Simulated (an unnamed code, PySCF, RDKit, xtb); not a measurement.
# MgSiPH4F: a search for the lowest isomer, part 2 of 3

Given the formula MgSiPH4F and nothing else, which arrangement of the atoms is the most stable in the gas at 298.15 K, and what are its properties?

xtb, the unnamed code and PySCF; isolated molecules. Earlier steps stand in the parts before.

### Step 6. Third filter: density-functional geometries

6 candidates are relaxed at r2SCAN-D4/def2-SVP (chosen among the lowest in one piece). The first, c964a:

The input, input.yaml:

```yaml
crystal:
  periodic: [false, false, false]
  atoms:
    - {symbol: F, position_ang: [-1.941448, 2.450695, 1.020965]}
    - {symbol: Mg, position_ang: [-1.428206, 2.614267, -0.617653]}
    - {symbol: P, position_ang: [0.571123, 1.535732, -1.367492]}
    - {symbol: Si, position_ang: [0.721386, 0.167333, 0.400059]}
    - {symbol: H, position_ang: [1.372028, 2.520523, -0.785687]}
    - {symbol: H, position_ang: [-0.307567, -0.868299, 0.219159]}
    - {symbol: H, position_ang: [2.059357, -0.429553, 0.277522]}
    - {symbol: H, position_ang: [0.602442, 0.842870, 1.697408]}
basis:
  gaussian: {orbitals: def2-SVP}
scf: {lower_state_search: "off"}
relax: {f_tol: 0.003}
hamiltonian: {xc: r2scan, dispersion: d4}
```

The run is started by

```bash
$ dft run input.yaml --threads 2 --pin off --max-ram 4350MiB --events-out events.jsonl --progress --plain --runs-dir runs
```

Standard output (excerpt; [...] marks lines left out):

```text
Warning: RAYON_NUM_THREADS=2 ignored (pool sized by the plan → 2); use --threads N
[...]
Functional definition: r2SCAN
  name "r2SCAN"
[...]
962 factors; their error is unknown
[...]
mean field -25381.78105526 eV, -932.7632493917 hartree, gradient 2.2e-6 eV, S^2 0.000000; 0 other end points of the search recorded, 0 dependent functions left out
[...]
reference -25381.78107147 eV, -932.7632499873 hartree; 27, 27 occupied and 61, 61 virtual orbitals, 962 factors
[...]
Atom 4 at     1.379533     2.515093    -0.805213 Å, force    -0.000541    -0.002293     0.000556 eV/Å
Atom 5 at    -0.085021    -1.065945     0.216155 Å, force    -0.000782     0.000471    -0.000831 eV/Å
Atom 6 at     2.288695    -0.559547     0.129860 Å, force     0.000693     0.000451    -0.001369 eV/Å
Atom 7 at     0.864016     0.554609     1.727836 Å, force    -0.000045    -0.000884     0.001525 eV/Å
Dipole moment:     0.241886    -0.039210    -0.029988 e Å
Checks for a lower state left out: stability, starts, cluster_reference, orbital_swaps, neighbouring_geometries, increment
```

Run time: 35 s. Hardware: 2 threads of Arm Neoverse V1, shared host.

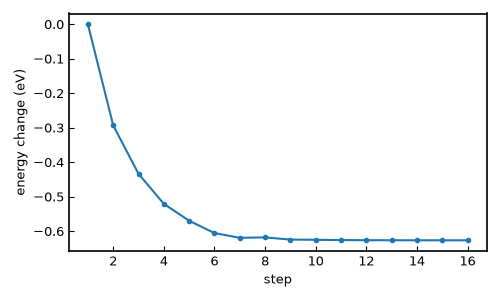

Energy along the run, all evaluated steps.

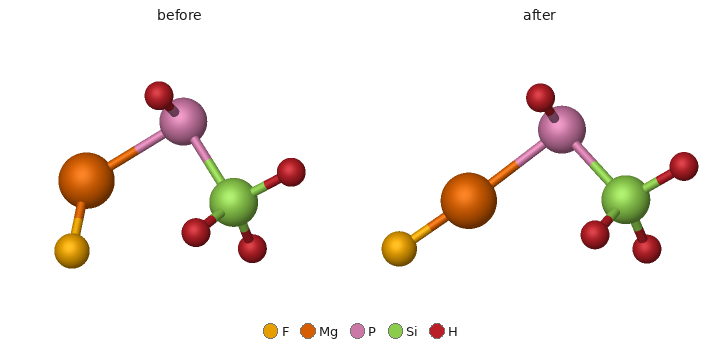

Before and after, at one scale.

After the run. Bond lengths: F1–Mg2 1.763 Å, Mg2–P3 2.441 Å, P3–Si4 2.259 Å, P3–H5 1.436 Å, Si4–H6 1.496 Å, Si4–H7 1.494 Å, Si4–H8 1.501 Å. Angles: F1–Mg2–P3 176.2°, Mg2–P3–Si4 94.3°, Mg2–P3–H5 91.8°, Si4–P3–H5 94.4°, P3–Si4–H6 107.1°, P3–Si4–H7 110.7°, P3–Si4–H8 115.7°, H6–Si4–H7 108.6°, H6–Si4–H8 107.1°, H7–Si4–H8 107.4°.

### Step 7. After refinement

```
label     spin  r2SCAN-D4/def2-SVP (kcal/mol)  r2SCAN-D4/def2-SVP, relaxed (kcal/mol)  time                   note
c964a  singlet                            0.0                                     0.0  35 s                       
c163a  singlet                            9.5                                     3.8  23 s  same minimum as c081a
c081a  singlet                            3.1                                     3.8  23 s                       
c522a  singlet                            7.4                                     3.8  21 s  same minimum as c081a
c542a  singlet                            1.6                                    11.3  25 s                       
c441a  singlet                            3.7                                    11.4  24 s
```

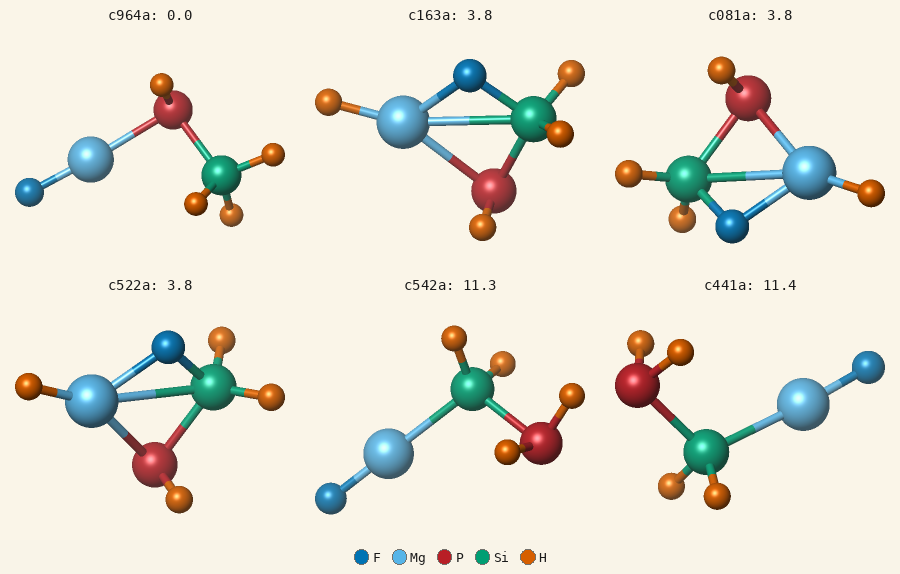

The relaxed structures, with energies at r2SCAN-D4/def2-SVP in kcal/mol.

### Step 8. Vibrations and thermal terms

The lowest few in one piece go on as finalists (c441a drops out). Harmonic vibrations at r2SCAN-D4/def2-SVP test each finalist and give the zero-point energy and the thermal terms. The first, c964a:

The input, input.yaml:

```yaml
basis:
  gaussian: {orbitals: def2-SVP}
crystal:
  periodic: [false, false, false]
  atoms:
    - {symbol: F, position_ang: [-2.790275, 3.305803, 0.660800]}
    - {symbol: Mg, position_ang: [-1.404445, 2.530669, -0.104348]}
    - {symbol: P, position_ang: [0.467763, 1.524568, -1.304583]}
    - {symbol: Si, position_ang: [0.928848, 0.028319, 0.323774]}
    - {symbol: H, position_ang: [1.379533, 2.515093, -0.805213]}
    - {symbol: H, position_ang: [-0.085021, -1.065945, 0.216155]}
    - {symbol: H, position_ang: [2.288695, -0.559547, 0.129860]}
    - {symbol: H, position_ang: [0.864016, 0.554609, 1.727836]}
hamiltonian: {xc: r2scan, dispersion: d4}
scf: {lower_state_search: off}
phonons: {}
```

The run is started by

```bash
$ dft run input.yaml --threads 2 --pin off --max-ram 4350MiB --events-out events.jsonl --progress --plain --runs-dir runs
```

Standard output (excerpt; [...] marks lines left out):

```text
Warning: RAYON_NUM_THREADS=2 ignored (pool sized by the plan → 2); use --threads N
[... 2 set-up lines as earlier in the session ...]
[...]
962 factors; their error is unknown
[...]
mean field -25382.41070765 eV, -932.7863886903 hartree, gradient 4.3e-6 eV, S^2 0.000000; 0 other end points of the search recorded, 0 dependent functions left out
[...]
reference -25382.41072447 eV, -932.7863893084 hartree; 27, 27 occupied and 61, 61 virtual orbitals, 962 factors
[...]
Atom 6 at     2.288695    -0.559547     0.129860 Å, force     0.000652     0.000472    -0.001361 eV/Å
Atom 7 at     0.864016     0.554609     1.727836 Å, force    -0.000055    -0.000857     0.001654 eV/Å
Dipole moment:     0.241888    -0.039203    -0.029989 e Å
Vibrations: 57.56 78.75 119.56 135.63 317.04 435.81 463.03 529.13 598.86 758.42 769.73 906.58 929.91 953.33 2173.08 2211.48 2218.13 2351.18 cm⁻¹, zero-point energy 0.992321 eV
Checks for a lower state left out: stability, starts, cluster_reference, orbital_swaps, neighbouring_geometries, increment
```

It took 82 s on 2 threads of Arm Neoverse V1, shared host.

### Step 9. Zero-point energy and free-energy terms

At 298.15 K and 1 atm, ideal gas, rigid rotor and harmonic oscillator:

```
label                  SMILES     spin  point group  lowest mode (cm⁻¹)  zero-point (kcal/mol)  G − E (kcal/mol)
c964a      [F][Mg][P@H][SiH3]  singlet           C1                  58                   22.9               1.8
c081a  [F]1[MgH][PH][SiH2]1 ‡  singlet           C1                 107                   22.1               2.6
c542a          [F][Mg][SiH2]P  singlet           C1                  57                   22.9               1.9
```

Chiral structures get −RT ln 2 for their mirror image.

‡ marks the bonded skeleton alone, with all bonds drawn single: no Lewis structure was assigned that passes a check against the bond lengths.

### Step 10. The final energy

Single points at CCSD(T)/def2-TZVP on the refined geometries decide the order.

c964a, CCSD(T)/def2-TZVP:

Changes to input.yaml since step 8:

```diff
@@ -1,3 +1 @@
-basis:
-  gaussian: {orbitals: def2-SVP}
 crystal:
@@ -13,4 +11,7 @@
     - {symbol: H, position_ang: [0.864016, 0.554609, 1.727836]}
-hamiltonian: {xc: r2scan, dispersion: d4}
-scf: {lower_state_search: off}
-phonons: {}
+basis:
+  gaussian:
+    orbitals: def2-TZVP
+correlation:
+  method: ccsd_t
+  frozen_orbitals: {Mg: 1, Si: 5, P: 5, F: 1, H: 0}
```

The run is started by

```bash
$ dft run input.yaml --threads 2 --pin off --max-ram 4350MiB --events-out events.jsonl --progress --plain --runs-dir runs
```

Standard output (excerpt; [...] marks lines left out):

```text
Warning: RAYON_NUM_THREADS=2 ignored (pool sized by the plan → 2); use --threads N
Functional definition: HF
  name "HF"
[...]
1119 factors; integrals over basis functions are off by at most 9.9e-4 eV
[...]
mean field -25339.20146482 eV, -931.1984783045 hartree, gradient 1.9e-6 eV, S^2 0.000000; 0 other end points of the search recorded, 0 dependent functions left out
12 core orbitals not correlated: weight in the atoms' cores, before any rotation towards them, 1.000 or more for the frozen orbitals, at most 0.000 for the correlated occupied ones
reference -25339.20146482 eV, -931.1984783045 hartree; 15, 15 occupied and 134, 134 virtual orbitals, 1119 factors
second order -19.65593062 eV of doubles, -0.00000000 eV of singles
cycle   1  -20.36042145 eV  change   -7.0e-1 eV  update   1.0e-1
[...]
cycle  10  -20.91306410 eV  change   -2.5e-5 eV  update   1.7e-5
perturbative correction -0.62127617 eV, -0.0228314781 hartree
Total energy: -25360.73580509 eV, -931.9898507129 hartree
```

Run time: 44 s. Hardware: 2 threads of Arm Neoverse V1, shared host; peak memory 1.3 GiB.

### Step 11. c081a at CCSD(T)/def2-TZVP

The input, input.yaml:

```yaml
crystal:
  periodic: [false, false, false]
  atoms:
    - {symbol: F, position_ang: [-0.842227, 0.043266, 3.256005]}
    - {symbol: Mg, position_ang: [0.857723, 1.107424, 3.677799]}
    - {symbol: P, position_ang: [1.975584, -0.826372, 2.363141]}
    - {symbol: Si, position_ang: [-0.160183, -1.310398, 2.378038]}
    - {symbol: H, position_ang: [-0.938478, -1.305396, 1.109567]}
    - {symbol: H, position_ang: [-0.562383, -2.450826, 3.243591]}
    - {symbol: H, position_ang: [1.814089, -0.069522, 1.152612]}
    - {symbol: H, position_ang: [0.877771, 2.568309, 4.544208]}
basis:
  gaussian:
    orbitals: def2-TZVP
correlation:
  method: ccsd_t
  frozen_orbitals: {Mg: 1, Si: 5, P: 5, F: 1, H: 0}
```

The run is started by

```bash
$ dft run input.yaml --threads 2 --pin off --max-ram 4350MiB --events-out events.jsonl --progress --plain --runs-dir runs
```

Standard output (excerpt; [...] marks lines left out):

```text
Warning: RAYON_NUM_THREADS=2 ignored (pool sized by the plan → 2); use --threads N
[... 2 set-up lines as earlier in the session ...]
[...]
1121 factors; integrals over basis functions are off by at most 1.1e-3 eV
[...]
mean field -25339.02145432 eV, -931.1918630408 hartree, gradient 1.7e-6 eV, S^2 0.000000; 0 other end points of the search recorded, 0 dependent functions left out
12 core orbitals not correlated: weight in the atoms' cores, before any rotation towards them, 1.000 or more for the frozen orbitals, at most 0.000 for the correlated occupied ones
reference -25339.02145432 eV, -931.1918630408 hartree; 15, 15 occupied and 134, 134 virtual orbitals, 1121 factors
second order -19.61429823 eV of doubles, -0.00000000 eV of singles
cycle   1  -20.31269096 eV  change   -7.0e-1 eV  update   1.0e-1
[...]
cycle  10  -20.87873801 eV  change    1.3e-5 eV  update   1.2e-5
perturbative correction -0.63850869 eV, -0.0234647615 hartree
Total energy: -25360.53870102 eV, -931.9826072721 hartree
```

It took 44 s on 2 threads of Arm Neoverse V1, shared host; peak memory 1.3 GiB.

### Step 12. Putting it together

Energies in kcal/mol from c964a; G adds the thermal terms to the CCSD(T)/def2-TZVP energy. The columns left of the relaxed level are at the tight-binding geometries.

```
label                  SMILES     spin  GFN2-xTB  HF/STO-3G  r2SCAN-D4/def2-SVP  r2SCAN-D4/def2-SVP, relaxed  HF/def2-TZVP  MP2/def2-TZVP  CCSD(T)/def2-TZVP     G  share at equilibrium     T1
c964a      [F][Mg][P@H][SiH3]  singlet       0.0        0.0                 0.0                          0.0           0.0            0.0                0.0   0.0               100.0 %  0.013
c081a  [F]1[MgH][PH][SiH2]1 ‡  singlet       3.4        6.4                 3.1                          3.8           4.2            5.1                4.5   5.4               < 0.1 %  0.012
c542a          [F][Mg][SiH2]P  singlet       7.0      -12.1                 1.6                         11.3          12.0           13.8               11.8  12.0               < 0.1 %  0.013
```

‡ marks the bonded skeleton alone, with all bonds drawn single: no Lewis structure was assigned that passes a check against the bond lengths.

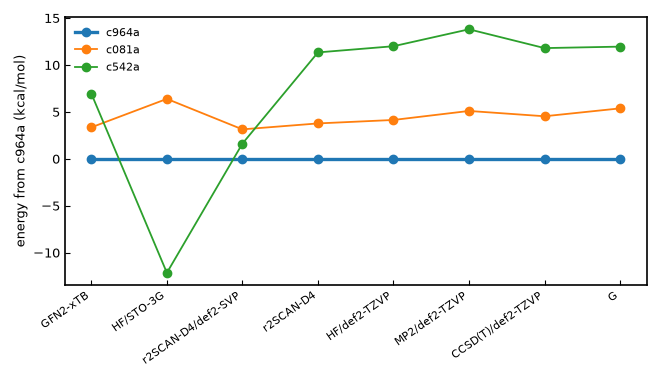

The finalists at each level, measured from c964a.

Lowest found: c964a, `[F][Mg][P@H][SiH3]`, a singlet of point group C1. Bond lengths: F1–Mg2 1.763 Å, Mg2–P3 2.441 Å, P3–Si4 2.259 Å, P3–H5 1.436 Å, Si4–H6 1.496 Å, Si4–H7 1.494 Å, Si4–H8 1.501 Å. Angles: F1–Mg2–P3 176.2°, Mg2–P3–Si4 94.3°, Mg2–P3–H5 91.8°, Si4–P3–H5 94.4°, P3–Si4–H6 107.1°, P3–Si4–H7 110.7°, P3–Si4–H8 115.7°, H6–Si4–H7 108.6°, H6–Si4–H8 107.1°, H7–Si4–H8 107.4°.

```xyz
8

F    -2.7903    3.3058    0.6608
Mg   -1.4044    2.5307   -0.1043
P     0.4678    1.5246   -1.3046
Si    0.9288    0.0283    0.3238
H     1.3795    2.5151   -0.8052
H    -0.0850   -1.0659    0.2162
H     2.2887   -0.5595    0.1299
H     0.8640    0.5546    1.7278
```

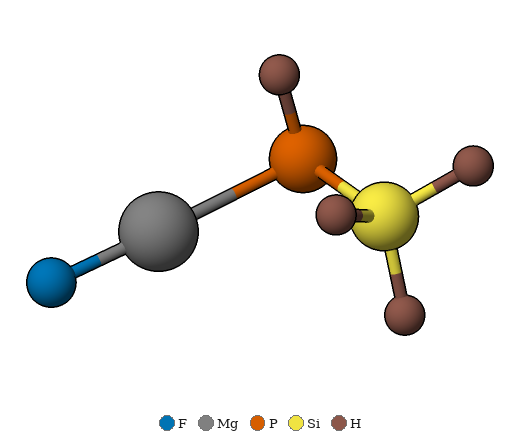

The lowest structure found, seen from a chosen angle (fluorine blue, magnesium grey, phosphorus orange, silicon yellow, hydrogen brown).

### Step 13. Density, orbitals and dipole (PBE0/def2-TZVPD)

The input, input.yaml:

```yaml
crystal:
  periodic: [false, false, false]
  atoms:
    - {symbol: F, position_ang: [-2.790275, 3.305803, 0.660800]}
    - {symbol: Mg, position_ang: [-1.404445, 2.530669, -0.104348]}
    - {symbol: P, position_ang: [0.467763, 1.524568, -1.304583]}
    - {symbol: Si, position_ang: [0.928848, 0.028319, 0.323774]}
    - {symbol: H, position_ang: [1.379533, 2.515093, -0.805213]}
    - {symbol: H, position_ang: [-0.085021, -1.065945, 0.216155]}
    - {symbol: H, position_ang: [2.288695, -0.559547, 0.129860]}
    - {symbol: H, position_ang: [0.864016, 0.554609, 1.727836]}
basis:
  gaussian: {orbitals: def2-TZVPD}
output: {forces: true, orbitals: {seedname: orbitals}}
hamiltonian: {xc: {name: PBE0}}
```

The run is started by

```bash
$ dft run input.yaml --threads 2 --pin off --max-ram 4350MiB --events-out events.jsonl --progress --plain --runs-dir runs
```

Standard output (excerpt; [...] marks lines left out):

```text
Warning: RAYON_NUM_THREADS=2 ignored (pool sized by the plan → 2); use --threads N
Functional definition: PBE0
  name "PBE0"
[...]
1297 factors; their error is unknown
[...]
mean field -25384.64194686 eV, -932.8683852188 hartree, gradient 6.3e-5 eV, S^2 0.000000; 0 other end points of the search recorded, 0 dependent functions left out
[...]
reference -25384.64199333 eV, -932.8683869265 hartree; 27, 27 occupied and 170, 170 virtual orbitals, 1297 factors
[...]
Atom 3 at     0.928848     0.028319     0.323774 Å, force    -0.003896     0.019336    -0.006789 eV/Å
Atom 4 at     1.379533     2.515093    -0.805213 Å, force    -0.127096    -0.125649    -0.036893 eV/Å
Atom 5 at    -0.085021    -1.065945     0.216155 Å, force     0.082185     0.089026     0.004594 eV/Å
Atom 6 at     2.288695    -0.559547     0.129860 Å, force    -0.118647     0.057271     0.013298 eV/Å
Atom 7 at     0.864016     0.554609     1.727836 Å, force     0.003347    -0.037904    -0.138211 eV/Å
Dipole moment:     0.259846    -0.059510    -0.084790 e Å
```

It took 6.3 s on 2 threads of Arm Neoverse V1, shared host; peak memory 0.52 GiB.

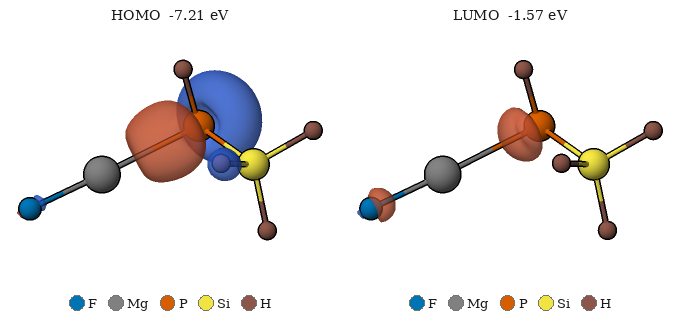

Frontier orbitals of this run, surfaces at ±0.2 Å^-3/2.

(Continued in part 3 of 3.)
